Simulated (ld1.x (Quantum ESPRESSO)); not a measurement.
# Pseudopotential generation for chlorine: TM, PBE

Do these settings give a usable potential? It is generated, then checked for transferability, scattering, ghosts and hardness.

Method: ld1.x (Quantum ESPRESSO) 7.5, PBE, scalar-relativistic.

## (1) Starting point

The settings as typed:

```json
{
 "element": "chlorine (Cl, Z = 17)",
 "type": "norm-conserving Troullier–Martins (Kleinman–Bylander form)",
 "frozen core": "[Ne]",
 "valence charge": "7",
 "reference configuration": "3s2 3p5",
 "partial waves": "3p (bound): rc 1.00 bohr; 3d channel at 0.25 Ry: rc 1.45 bohr; 3s (bound): rc 1.40 bohr",
 "local potential": "the s channel",
 "core correction": "not asked for"
}
```

## (2) Generating the potential

The input, Cl.in:

```
 &input
   title='Cl', zed=17., rel=1, dft='PBE', iswitch=3,
   config='[Ne] 3s2 3p5 3d-2',
   nld=3, rlderiv=1.60, eminld=-4.0, emaxld=5.0, deld=0.02
 /
 &inputp
   pseudotype=2, tm=.true., lloc=0,
   nlcc=.false.,
   file_pseudopw='Cl.UPF', file_wfcaegen='ae.wfc', file_wfcncgen='nc.wfc', file_beta='beta', file_chi='chi'
 /
3
3P  2  1   5.00   0.00  1.00  1.00  0.0
3D  3  2  -2.00   0.25  1.45  1.45  0.0
3S  1  0   2.00   0.00  1.40  1.40  0.0
 &test
   configts(1)='3s2 3p5'
 /
```

Launch:

```console
$ ld1.x < Cl.in > Cl.out
```

What the program wrote to Cl.out (without the banner and most projector matrices):

```text
     Program LD1 v.7.5
     --------------------------- All-electron run ----------------------------

     Cl
     scalar relativistic calculation

     atomic number is 17.00
     dft =PBE   lsd =0 sic =0 latt =0  beta=0.20 tr2=1.0E-14
     Exchange-correlation= PBE
                           (   1   4   3   4   0   0   0)
     mesh =1157 r(mesh) = 101.16842 a.u. xmin = -7.00 dx = 0.01250
     1 Ry =  13.60569312 eV, c = 137.03599908

     n l     nl                  e(Ry)          e(Ha)          e(eV)
     1 0     1S 1( 2.00)      -202.2174      -101.1087     -2751.3077
     2 0     2S 1( 2.00)       -18.5729        -9.2865      -252.6974
     2 1     2P 1( 6.00)       -14.0845        -7.0423      -191.6299
     3 0     3S 1( 2.00)        -1.5208        -0.7604       -20.6920
     3 1     3P 1( 5.00)        -0.6317        -0.3159        -8.5952

     final scf error:  8.4E-15 reached in  29 iterations

     Etot =    -922.868208 Ry,    -461.434104 Ha,  -12556.261628 eV

     Ekin =     927.016870 Ry,     463.508435 Ha,   12612.707055 eV
     Encl =   -2200.751035 Ry,   -1100.375518 Ha,  -29942.743228 eV
     Eh   =     407.011500 Ry,     203.505750 Ha,    5537.673572 eV
     Exc  =     -56.145543 Ry,     -28.072771 Ha,    -763.899028 eV

     normalization and overlap integrals

     s(1S/1S) =  1.000000  <r> =   0.0910  <r2> =    0.0111  r(max) =   0.0596
     s(2S/2S) =  1.000000  <r> =   0.4442  <r2> =    0.2345  r(max) =   0.3603
     s(2P/2P) =  1.000000  <r> =   0.4069  <r2> =    0.2064  r(max) =   0.3025
     s(3S/3S) =  1.000000  <r> =   1.5356  <r2> =    2.7455  r(max) =   1.2895
     s(3P/3P) =  1.000000  <r> =   1.8437  <r2> =    4.1034  r(max) =   1.4252

     ------------------------ End of All-electron run ------------------------

     --------------------- Generating NC pseudopotential ---------------------

      Generating local pot.: lloc=0, matching radius rcloc =   1.4000

      Wfc   3P  rcut= 0.992  Using Troullier-Martins method

      Wfc   3D  rcut= 1.443  Using Troullier-Martins method

     ------------------- End of pseudopotential generation -------------------

     [... the all-electron block is printed once more ...]


     Computing logarithmic derivative in   1.60489
     Computing logarithmic derivative in   1.60489
     Computing the partial wave expansion
       no projector for channel:   0
     R is outside the sphere for l=    1 j= 0.00
     R is outside the sphere for l=    2 j= 0.00

     ---------------------- Testing the pseudopotential ----------------------

     Cl
     scalar relativistic calculation

     atomic number is 17.00   valence charge is  7.00
     dft =PBE   lsd =0 sic =0 latt =0  beta=0.20 tr2=1.0E-14
     mesh =1157 r(mesh) = 101.16842 xmin = -7.00 dx = 0.01250

     n l     nl             e AE (Ry)        e PS (Ry)    De AE-PS (Ry)
     1 0     3S   1( 2.00)       -1.52083       -1.52085        0.00002
     2 1     3P   1( 5.00)       -0.63174       -0.63170       -0.00004

     eps = 7.7E-16  iter =  8

     Etot =    -922.868208 Ry,    -461.434104 Ha,  -12556.261628 eV
     Etotps =   -29.858858 Ry,     -14.929429 Ha,    -406.250464 eV

     Ekin =      11.462388 Ry,       5.731194 Ha,     155.953733 eV
     Encl =     -58.709353 Ry,     -29.354677 Ha,    -798.781443 eV
     Ehrt =      25.307862 Ry,      12.653931 Ha,     344.331007 eV
     Ecxc =      -5.586822 Ry,      -2.793411 Ha,     -76.012581 eV
     Epseu=      -2.332934 Ry,      -1.166467 Ha,     -31.741179 eV

     ---------------------- End of pseudopotential test ----------------------
```

It took 1.1 s on 1 thread of Neoverse-V1, shared host. (Generation and the later configuration tests together.)

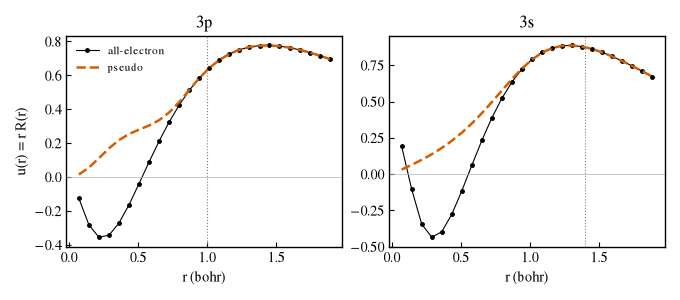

All-electron and pseudo partial waves (3p, 3s), with the matching radii dotted. The curves join 26 sampled radii.

## (3) Testing the new file in other configurations

The input, Cl.test.in:

```
 &input
   title='Cl', zed=17., rel=1, dft='PBE', iswitch=2,
   config='[Ne] 3s2 3p5 3d-2'
 /
 &test
   file_pseudo='Cl.UPF', nconf=8,
   configts(1)='3s2 3p5',
   configts(2)='3s2 3p4',
   configts(3)='3s2 3p3',
   configts(4)='3s2 3p2',
   configts(5)='3s2 3p1',
   configts(6)='3s2 3p5.3',
   configts(7)='3s2 3p4.5',
   configts(8)='3s1 3p6'
 /
```

Launch:

```console
$ ld1.x < Cl.test.in > Cl.test.out
```

Cl.test.out, the pseudopotential blocks:

```text
     ---------------------- Testing the pseudopotential ----------------------

     Cl
     scalar relativistic calculation

     atomic number is 17.00   valence charge is  7.00
     dft =PBE   lsd =0 sic =0 latt =0  beta=0.20 tr2=1.0E-14
     mesh =1157 r(mesh) = 101.16842 xmin = -7.00 dx = 0.01250

     n l     nl             e AE (Ry)        e PS (Ry)    De AE-PS (Ry)
     1 0     3S   1( 2.00)       -1.52083       -1.52085        0.00002
     2 1     3P   1( 5.00)       -0.63174       -0.63170       -0.00004

     eps = 3.4E-15  iter =  6

     Etot =    -922.868208 Ry,    -461.434104 Ha,  -12556.261628 eV
     Etotps =   -29.858858 Ry,     -14.929429 Ha,    -406.250460 eV

     Ekin =      11.462388 Ry,       5.731194 Ha,     155.953735 eV
     Encl =     -58.709353 Ry,     -29.354677 Ha,    -798.781441 eV
     Ehrt =      25.307862 Ry,      12.653931 Ha,     344.331005 eV
     Ecxc =      -5.586822 Ry,      -2.793411 Ha,     -76.012581 eV
     Epseu=      -2.332934 Ry,      -1.166467 Ha,     -31.741178 eV

     ---------------------- End of pseudopotential test ----------------------

     ---------------------- Testing the pseudopotential ----------------------

     Cl
     [...]
     n l     nl             e AE (Ry)        e PS (Ry)    De AE-PS (Ry)
     1 0     3S   1( 2.00)       -2.35887       -2.35796       -0.00091
     2 1     3P   1( 4.00)       -1.42777       -1.42699       -0.00078

     eps = 4.2E-15  iter = 16

     Etot =    -921.848393 Ry,    -460.924196 Ha,  -12542.386341 eV
     Etotps =   -28.839300 Ry,     -14.419650 Ha,    -392.378664 eV
     dEtot_ae =       1.019815 Ry
     dEtot_ps =       1.019558 Ry,   Delta E=       0.000257 Ry

     [...]
     ---------------------- End of pseudopotential test ----------------------

     ---------------------- Testing the pseudopotential ----------------------

     Cl
     [...]
     n l     nl             e AE (Ry)        e PS (Ry)    De AE-PS (Ry)
     1 0     3S   1( 2.00)       -3.30131       -3.29849       -0.00282
     2 1     3P   1( 3.00)       -2.32879       -2.32636       -0.00242

     eps = 7.6E-16  iter = 11

     Etot =    -919.978069 Ry,    -459.989035 Ha,  -12516.939290 eV
     Etotps =   -26.970349 Ry,     -13.485174 Ha,    -366.950286 eV
     dEtot_ae =       2.890138 Ry
     dEtot_ps =       2.888510 Ry,   Delta E=       0.001629 Ry

     [...]
     ---------------------- End of pseudopotential test ----------------------

     ---------------------- Testing the pseudopotential ----------------------

     Cl
     [...]
     n l     nl             e AE (Ry)        e PS (Ry)    De AE-PS (Ry)
     1 0     3S   1( 2.00)       -4.32741       -4.32152       -0.00589  !
     2 1     3P   1( 2.00)       -3.31582       -3.31065       -0.00516  !

     eps = 1.9E-15  iter = 13

     Etot =    -917.162526 Ry,    -458.581263 Ha,  -12478.631870 eV
     Etotps =   -24.158301 Ry,     -12.079151 Ha,    -328.690436 eV
     dEtot_ae =       5.705682 Ry
     dEtot_ps =       5.700557 Ry,   Delta E=       0.005125 Ry

     [...]
     ---------------------- End of pseudopotential test ----------------------

     ---------------------- Testing the pseudopotential ----------------------

     Cl
     [...]
     n l     nl             e AE (Ry)        e PS (Ry)    De AE-PS (Ry)
     1 0     3S   1( 2.00)       -5.42254       -5.41227       -0.01027  !
     2 1     3P   1( 1.00)       -4.37518       -4.36588       -0.00930  !

     eps = 7.3E-15  iter = 19

     Etot =    -913.322754 Ry,    -456.661377 Ha,  -12426.389116 eV
     Etotps =   -20.325353 Ry,     -10.162677 Ha,    -276.540518 eV
     dEtot_ae =       9.545454 Ry
     dEtot_ps =       9.533505 Ry,   Delta E=       0.011949 Ry

     [...]
     ---------------------- End of pseudopotential test ----------------------

     ---------------------- Testing the pseudopotential ----------------------

     Cl
     [...]
     n l     nl             e AE (Ry)        e PS (Ry)    De AE-PS (Ry)
     1 0     3S   1( 2.00)       -1.29508       -1.29522        0.00014
     2 1     3P   1( 5.30)       -0.41816       -0.41822        0.00005

     eps = 1.4E-15  iter = 11

     Etot =    -923.025344 Ry,    -461.512672 Ha,  -12558.399577 eV
     Etotps =   -30.016013 Ry,     -15.008007 Ha,    -408.388664 eV
     dEtot_ae =      -0.157136 Ry
     dEtot_ps =      -0.157155 Ry,   Delta E=       0.000019 Ry

     [...]
     ---------------------- End of pseudopotential test ----------------------

     ---------------------- Testing the pseudopotential ----------------------

     Cl
     [...]
     n l     nl             e AE (Ry)        e PS (Ry)    De AE-PS (Ry)
     1 0     3S   1( 2.00)       -1.92498       -1.92464       -0.00034
     2 1     3P   1( 4.50)       -1.01498       -1.01467       -0.00031

     eps = 4.9E-15  iter = 16

     Etot =    -922.457888 Ry,    -461.228944 Ha,  -12550.678939 eV
     Etotps =   -29.448581 Ry,     -14.724291 Ha,    -400.668357 eV
     dEtot_ae =       0.410320 Ry
     dEtot_ps =       0.410277 Ry,   Delta E=       0.000043 Ry

     [...]
     ---------------------- End of pseudopotential test ----------------------

     ---------------------- Testing the pseudopotential ----------------------

     Cl
     [...]
     n l     nl             e AE (Ry)        e PS (Ry)    De AE-PS (Ry)
     1 0     3S   1( 1.00)       -1.56901       -1.56806       -0.00095
     2 1     3P   1( 6.00)       -0.67170       -0.67149       -0.00021

     eps = 4.5E-15  iter = 16

     Etot =    -921.974959 Ry,    -460.987479 Ha,  -12544.108353 eV
     Etotps =   -28.965912 Ry,     -14.482956 Ha,    -394.101309 eV
     dEtot_ae =       0.893249 Ry
     dEtot_ps =       0.892946 Ry,   Delta E=       0.000303 Ry

     [...]
     ---------------------- End of pseudopotential test ----------------------
```

The tests as a table, with energies relative to 3s2 3p5.

| valence configuration | charge | ΔE all-electron (eV) | error AE − PS (meV) |
| --- | --- | --- | --- |
| 3s2 3p4 | +1 | 13.875 | +3.5 |
| 3s2 3p3 | +2 | 39.322 | +22 |
| 3s2 3p2 | +3 | 77.630 | +70 |
| 3s2 3p1 | +4 | 129.873 | +163 |
| 3s2 3p5.3 | -0.3 | -2.138 | +0.3 |
| 3s2 3p4.5 | +0.5 | 5.583 | +0.6 |
| 3s1 3p6 | 0 | 12.153 | +4.1 |

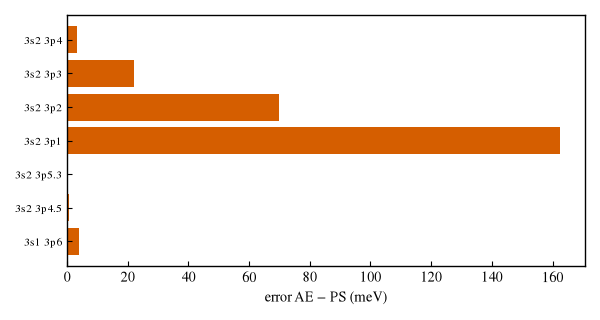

Error of the potential in each test configuration.

## (4) Scattering by logarithmic derivatives

Taken from the files of the generation run. The phase is arctan(r·u′/u) with u = r·R, unwrapped, with energies in Ry. A pole is an energy at which the radial function vanishes at the test radius. The pseudo phase is shifted by a multiple of π to meet the all-electron one at the reference energy. Levels narrower than the energy grid can be missing from the poles. The last column is the largest difference on the grid between −1 and +1 Ry.

| channel | radius (bohr) | reference (Ry) | poles AE | poles PS | window around the reference with phases within 0.05 rad (Ry) | largest difference near zero (rad) |
| --- | --- | --- | --- | --- | --- | --- |
| s | 1.60 | -1.52 | 2.16 | 2.02 | the whole range | 0.005 |
| p | 1.60 | -0.63 | 3.46 | 3.22 | the whole range | 0.005 |
| d | 1.60 | 0.25 | 4.51 | 4.64 | the whole range | 0.001 |

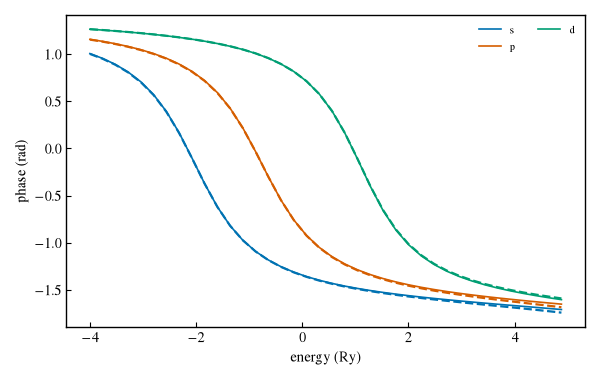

Phases by channel: all-electron solid, pseudo dashed.

## (5) Cutoff and ghost test in a Bessel basis

This step uses the generator's waves and projectors in a separate script. Basis: spherical Bessel functions vanishing at 20 bohr, q² up to the cutoff; potential fixed at the reference.

All-electron valence levels (Ry): 3p -0.6317, 3s -1.5208. The lowest levels of each channel (Ry) by cutoff; the last column sums, over occupied levels, occupation times the distance from the level at 400 Ry. A positive value at high cutoff is not a bound level.

```tsv
cutoff (Ry)	p #1	d #1	s #1	f #1	Σ f·Δε (mRy)
8	-0.5204	0.0748	-1.3154	0.1192	967.2
15	-0.5505	0.0747	-1.4458	0.1192	555.6
25	-0.5522	0.0746	-1.5103	0.1192	418.7
35	-0.5526	0.0746	-1.5134	0.1192	410.3
50	-0.5597	0.0745	-1.5176	0.1192	366.3
70	-0.5876	0.0745	-1.5205	0.1192	221.1
100	-0.6250	0.0745	-1.5207	0.1192	33.9
120	-0.6306	0.0745	-1.5208	0.1192	5.6
180	-0.6314	0.0745	-1.5209	0.1192	1.5
200	-0.6315	0.0745	-1.5209	0.1192	0.8
260	-0.6316	0.0745	-1.5209	0.1192	0.5
400	-0.6317	0.0745	-1.5209	0.1192	0.0
```

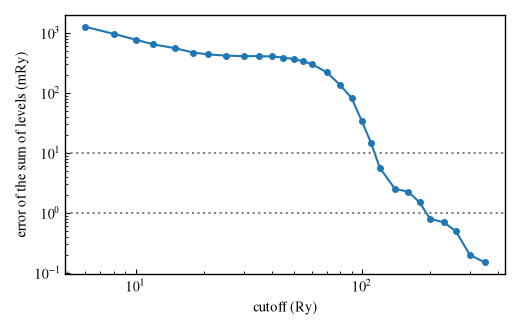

Occupation-weighted error of the valence levels against the cutoff; the dotted lines mark 10 and 1 mRy.

The sum stays within 10 mRy from 120 Ry and within 1 mRy from 200 Ry. The sum leaves out empty levels, which can need more. Ghost test: no level below the all-electron spectrum of its channel (p, d, s, f tested).

## (6) Summary of results

| quantity | value |
| --- | --- |
| cutoffs for 10 and 1 mRy, occupied levels | 120 Ry and 200 Ry |
| bound ghosts | none found |
| largest test error (AE − PS) | +163 meV, for 3s2 3p1 |
| largest phase difference near zero energy, channels read | 0.005 rad |

By total energies transferability is fair for so large an energy: the largest error is 163 meV on 129.9 eV, for 3s2 3p1. That test lies far up in energy; among those under 40 eV, nearer to bonding, the largest error is 22 meV. It counts as hard, with 120 Ry needed at the looser tolerance. The slowest occupied level is 3p: taken alone it needs 140 Ry to come within 1 mRy, against 70 Ry for 3s. No bound ghost shows below the valence levels. Near zero energy the phases of the channels with partial waves agree within 0.005 rad.
